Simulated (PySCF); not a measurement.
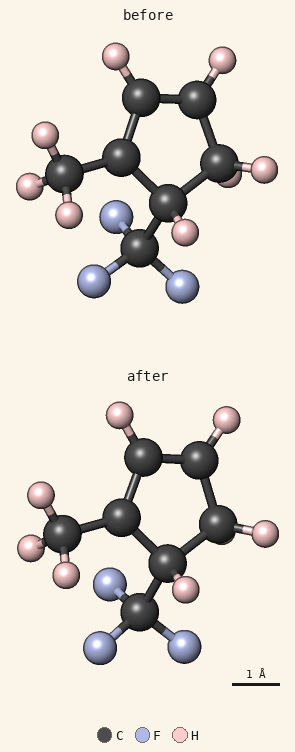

The structure of C₇H₈F₃ (charge +1) before (top) and after (bottom) a relaxation, at one scale.

A ball-and-stick model, seen at a tilt.

The start comes from GFN2-xTB.

These are results of PBE0-D3(BJ)/def2-SVP geometry optimisation, gas phase in PySCF, not measurements. 

**Summarise the run.**

An F atom moves most after the best rigid fit: 0.25 Å. By element the largest moves are F 0.25 Å, H 0.19 Å, C 0.11 Å. Some distances before and after: C–H 1.079 → 1.095 Å, C–C 1.550 → 1.534 Å, C–C 1.447 → 1.460 Å, C–H 1.096 → 1.105 Å. Bond angles that change, for instance: C–C–H 111.4° → 107.8°, C–C–C 111.5° → 113.8°, C–C–C 111.3° → 113.7°. Over 9 geometry steps the energy falls by 1.29 kcal/mol. Largest force component: 0.7 eV/Å at the start, 0.019 eV/Å at the end. The forces were under the threshold at step 5 (counted from 0), but the run went on from there. The run took of the order of 3 core-minutes on a shared host.
